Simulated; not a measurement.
## CH₄FSi: geometry relaxation

CH₄FSi, multiplicity 2, SMILES C[SiH]F, computed with wB97X-V/def2-SVP, UKS.

The geometry comes from this level: PBE0-D4/def2-TZVP. Figures and captions count atoms from 1; the log counts them from 0 in places.

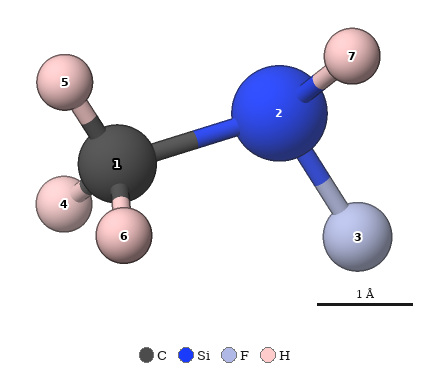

**Figure 1.** The structure as given in the input (ball-and-stick view, seen at a tilt; atoms are numbered from 1 in the order of the input). Bond lengths as drawn: C–H 1.09 Å, C–Si 1.86 Å, F–Si 1.61 Å and H–Si 1.49 Å.

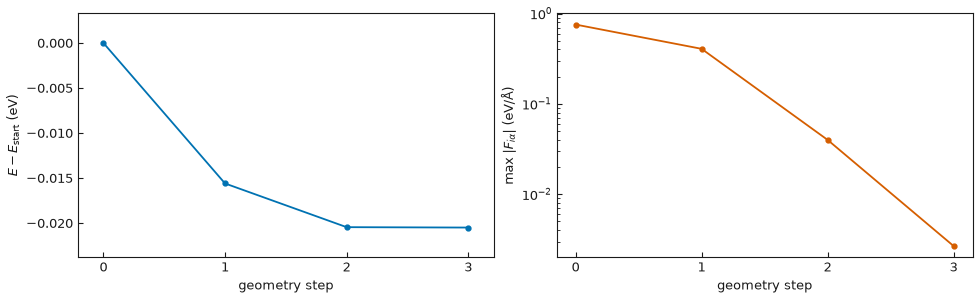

**Figure 2.** Progress of the relaxation, step by step (the first geometry is step 0 here and step 1 in the log).

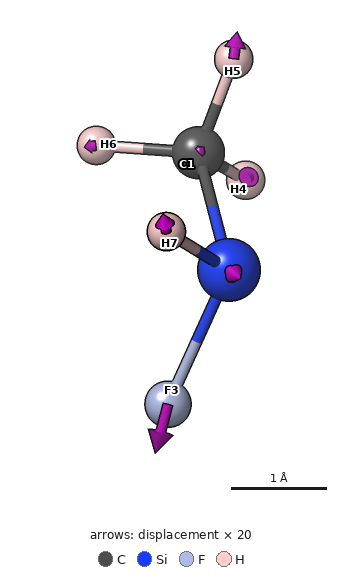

**Figure 3.** The starting structure with the displacements as pink arrows, magnified 20 times (ball-and-stick view, seen at an oblique angle). The two geometries are laid on each other by the best rigid fit. The largest move after the best rigid fit is that of F3, 0.028 Å. By element the largest moves are F 0.028 Å, H 0.015 Å, Si 0.012 Å, C 0.005 Å. Among the contacts that change: Si2–F3 1.609 → 1.637 Å, C1–Si2 1.864 → 1.876 Å, C1–H4 1.091 → 1.102 Å, Si2–H7 1.494 → 1.500 Å. The energy falls by 0.020 eV in 3 geometry steps. Largest force component: 0.75 eV/Å at the start, 0.0027 eV/Å at the end. (Atoms are counted from 1 in the order of the input.)

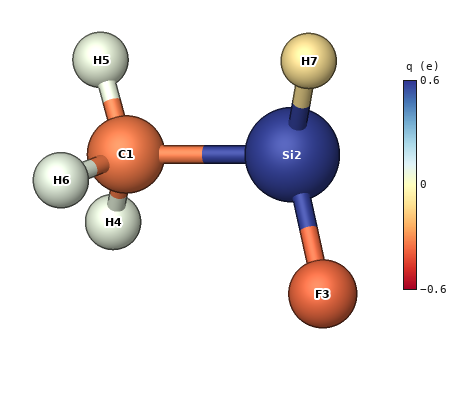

**Figure 4.** Mulliken charges, as the colour of each atom (ball-and-stick view, seen at a tilt; atoms are numbered from 1 in the order of the input). By element: C −0.33, Si +0.58, F −0.36 and H −0.10 to +0.08 e.

These pictures come from the run below.

## Input
```yaml
crystal:
  periodic: [false, false, false]
  atoms:
    - symbol: C
      position_ang: [-0.653500, 0.389500, -0.298000]
    - symbol: Si
      position_ang: [0.917400, -0.594100, -0.104100]
    - symbol: F
      position_ang: [0.640700, -1.812800, 0.909600]
    - symbol: H
      position_ang: [-1.444900, -0.207800, -0.754100]
    - symbol: H
      position_ang: [-0.470200, 1.260900, -0.931700]
    - symbol: H
      position_ang: [-1.000700, 0.738300, 0.679600]
    - symbol: H
      position_ang: [2.011300, 0.226000, 0.498700]
basis:
  gaussian: {orbitals: def2-SVP}
magnetization: {spin_polarized: true, initial_magnetization: 1}
hamiltonian: {xc: {name: wB97X-V}}
relax: {}
```

Launched with:
```bash
dft run job.yaml --threads 1 --pin off --max-ram 3480MiB --events-out events.jsonl --progress --plain --runs-dir runs
```

## Output
```
The last accepted step is kept in runs//last_step.txt (removed where the run ends without a failure and the disk answers)
Functional definition: wB97X-V
  name "wB97X-V"
  parameter omega = 0.3/bohr
  parameter cx = 0.167
  parameter cx1 = 0.603
  parameter cx2 = 1.194
  parameter css0 = 0.556
  parameter css1 = -0.257
  parameter cos0 = 1.219
  parameter cos1 = -1.850
  parameter b = 6.0
  parameter c = 0.01
  exchange = spin_sum(e_x_unif_sr(omega)*poly(b97_u_x, 1 - cx, cx1, cx2)) + cx*exact_x_sr(omega) + exact_x_lr(omega)
  correlation = spin_sum(e_c_pw_same_spin*poly(b97_u_same, css0, css1))
      + integral(e_c_pw_opposite_spin*poly(b97_u_opposite, cos0, cos1)) + vv10(b, c)
688 factors; integrals over basis functions are off by at most 3.8e-4 eV
247 factors; integrals over basis functions are off by at most 4.5e-7 eV
mean field evaluation 1: about -11686.0195 eV, gradient 2.6e1 eV
mean field evaluation 2: about -11686.9120 eV, gradient 2.4e1 eV
mean field evaluation 4: about -11688.8649 eV, gradient 1.0e0 eV
mean field evaluation 8: about -11688.8802 eV, gradient 1.7e-2 eV
mean field evaluation 16: about -11688.8802 eV, gradient 3.1e-5 eV
mean field -11688.88023243 eV, -429.5584255341 hartree, gradient 3.1e-5 eV, S^2 0.751073; 0 other end points of the search recorded, 0 dependent functions left out
the calculation of the forces begins
reference -11688.88023169 eV, -429.5584255071 hartree; 17, 16 occupied and 49, 50 virtual orbitals, 688 factors
relax step   1: F+E_penalty+E_count = -11688.88023243 eV  Δ(F+E_penalty+E_count) = +0.000e0 eV  max|allowed force component| = 7.547e-1 eV/Å  Δτ_max = 0.0000 Å  (26 SCF iters, accepted)
these checks for a lower state are left out or cut short: starts, cluster_reference, orbital_swaps, neighbouring_geometries, increment
688 factors; integrals over basis functions are off by at most 3.8e-4 eV
247 factors; integrals over basis functions are off by at most 4.5e-7 eV
mean field -11688.89582728 eV, -429.5589986342 hartree, gradient 2.5e-5 eV, S^2 0.751088; 0 other end points of the search recorded, 0 dependent functions left out
the calculation of the forces begins
reference -11688.89582654 eV, -429.5589986071 hartree; 17, 16 occupied and 49, 50 virtual orbitals, 688 factors
relax step   2: F+E_penalty+E_count = -11688.89582728 eV  Δ(F+E_penalty+E_count) = -1.559e-2 eV  max|allowed force component| = 4.066e-1 eV/Å  Δτ_max = 0.0159 Å  (29 SCF iters, accepted)
these checks for a lower state are left out or cut short: starts, cluster_reference, orbital_swaps, neighbouring_geometries, increment
688 factors; integrals over basis functions are off by at most 3.9e-4 eV
247 factors; integrals over basis functions are off by at most 4.5e-7 eV
mean field -11688.90067978 eV, -429.5591769605 hartree, gradient 2.6e-5 eV, S^2 0.751104; 0 other end points of the search recorded, 0 dependent functions left out
the calculation of the forces begins
reference -11688.90067904 eV, -429.5591769332 hartree; 17, 16 occupied and 49, 50 virtual orbitals, 688 factors
relax step   3: F+E_penalty+E_count = -11688.90067978 eV  Δ(F+E_penalty+E_count) = -4.853e-3 eV  max|allowed force component| = 3.998e-2 eV/Å  Δτ_max = 0.0121 Å  (29 SCF iters, accepted)
these checks for a lower state are left out or cut short: starts, cluster_reference, orbital_swaps, neighbouring_geometries, increment
688 factors; integrals over basis functions are off by at most 3.9e-4 eV
247 factors; integrals over basis functions are off by at most 4.5e-7 eV
mean field -11688.90072335 eV, -429.5591785617 hartree, gradient 3.8e-5 eV, S^2 0.751105; 0 other end points of the search recorded, 0 dependent functions left out
the calculation of the forces begins
reference -11688.90072261 eV, -429.5591785345 hartree; 17, 16 occupied and 49, 50 virtual orbitals, 688 factors
relax step   4: F+E_penalty+E_count = -11688.90072335 eV  Δ(F+E_penalty+E_count) = -4.357e-5 eV  max|allowed force component| = 2.675e-3 eV/Å  Δτ_max = 0.0015 Å  (21 SCF iters, accepted)
688 factors; integrals over basis functions are off by at most 3.9e-4 eV
247 factors; integrals over basis functions are off by at most 4.5e-7 eV
mean field evaluation 32: about -11688.9007 eV, gradient 3.8e-5 eV
mean field -11688.90072335 eV, -429.5591785617 hartree, gradient 3.8e-5 eV, S^2 0.751105; 1 other end points of the search recorded, 0 dependent functions left out
the calculation of the forces begins
reference -11688.90072261 eV, -429.5591785345 hartree; 17, 16 occupied and 49, 50 virtual orbitals, 688 factors
Total energy: -11688.90072261 eV, -429.5591785345 hartree
Atom 0 at    -0.653323     0.391623    -0.302239 Å, force    -0.002457     0.001191    -0.001607 eV/Å
Atom 1 at     0.927755    -0.598703    -0.107940 Å, force     0.001141     0.002675    -0.000028 eV/Å
Atom 2 at     0.640662    -1.836197     0.924150 Å, force    -0.000968    -0.000530     0.000950 eV/Å
Atom 3 at    -1.456499    -0.207242    -0.760122 Å, force     0.001376    -0.000570     0.000218 eV/Å
Atom 4 at    -0.473032     1.274187    -0.938264 Å, force    -0.000417    -0.000487     0.000615 eV/Å
Atom 5 at    -1.001142     0.739427     0.686445 Å, force     0.001595    -0.000863     0.000231 eV/Å
Atom 6 at     2.015679     0.236906     0.497970 Å, force    -0.000269    -0.001417    -0.000379 eV/Å
Dipole moment:    -0.105997     0.299097    -0.198449 e Å
```

## Trajectory as extended XYZ (Å, eV, eV/Å), 4 frames, from step=1 to step=4
```
7
Properties=species:S:1:pos:R:3:forces:R:3 step=1 energy=-11688.88023
C    -0.6535    0.3895   -0.2980    0.1481  -0.0423   0.0103
Si    0.9174   -0.5941   -0.1041    0.3150   0.5106  -0.5962
F     0.6407   -1.8128    0.9096   -0.1805  -0.7547   0.6042
H    -1.4449   -0.2078   -0.7541   -0.2684  -0.1842  -0.1431
H    -0.4702    1.2609   -0.9317    0.0355   0.2763  -0.1960
H    -1.0007    0.7383    0.6796   -0.1135   0.1032   0.2971
H     2.0113    0.2260    0.4987    0.0638   0.0912   0.0237
7
Properties=species:S:1:pos:R:3:forces:R:3 step=2 energy=-11688.89583
C    -0.6524    0.3911   -0.2997   -0.0007  -0.0031  -0.0065
Si    0.9225   -0.5991   -0.1041    0.1804   0.3421  -0.3388
F     0.6415   -1.8276    0.9154   -0.1008  -0.4066   0.3398
H    -1.4515   -0.2089   -0.7572   -0.0735  -0.0405  -0.0332
H    -0.4713    1.2692   -0.9374    0.0120   0.0669  -0.0462
H    -1.0017    0.7414    0.6847   -0.0295   0.0263   0.0767
H     2.0131    0.2339    0.4983    0.0121   0.0148   0.0082
7
Properties=species:S:1:pos:R:3:forces:R:3 step=3 energy=-11688.90068
C    -0.6531    0.3915   -0.3019   -0.0116  -0.0031  -0.0007
Si    0.9278   -0.5994   -0.1072    0.0096   0.0400  -0.0259
F     0.6413   -1.8368    0.9231   -0.0071  -0.0279   0.0271
H    -1.4569   -0.2068   -0.7597    0.0055  -0.0021   0.0005
H    -0.4727    1.2735   -0.9385    0.0032   0.0031  -0.0018
H    -1.0021    0.7405    0.6860    0.0060  -0.0021   0.0017
H     2.0158    0.2374    0.4981   -0.0055  -0.0080  -0.0010
7
Properties=species:S:1:pos:R:3:forces:R:3 step=4 energy=-11688.90072
C    -0.6533    0.3916   -0.3022   -0.0025   0.0012  -0.0016
Si    0.9278   -0.5987   -0.1079    0.0011   0.0027   0.0000
F     0.6407   -1.8362    0.9242   -0.0010  -0.0005   0.0009
H    -1.4565   -0.2072   -0.7601    0.0014  -0.0006   0.0002
H    -0.4730    1.2742   -0.9383   -0.0004  -0.0005   0.0006
H    -1.0011    0.7394    0.6864    0.0016  -0.0009   0.0002
H     2.0157    0.2369    0.4980   -0.0003  -0.0014  -0.0004
```

## Summary

```json
{"quantity": "outcome", "value": "converged"}
{"quantity": "total energy", "value": "−429.559179 hartree"}
{"quantity": "basis functions", "value": "66"}
{"quantity": "largest force", "value": "0.003 eV/Å"}
{"quantity": "⟨S²⟩", "value": "0.751"}
{"quantity": "SCF solution under orbital rotations", "value": "stable"}
{"quantity": "dipole moment", "value": "1.80 D"}
{"quantity": "hardware", "value": "1 thread of Arm Neoverse V2, 24 GiB of memory available, shared host"}
{"quantity": "wall time", "value": "35 s"}
{"quantity": "peak memory", "value": "0.24 GiB"}
```
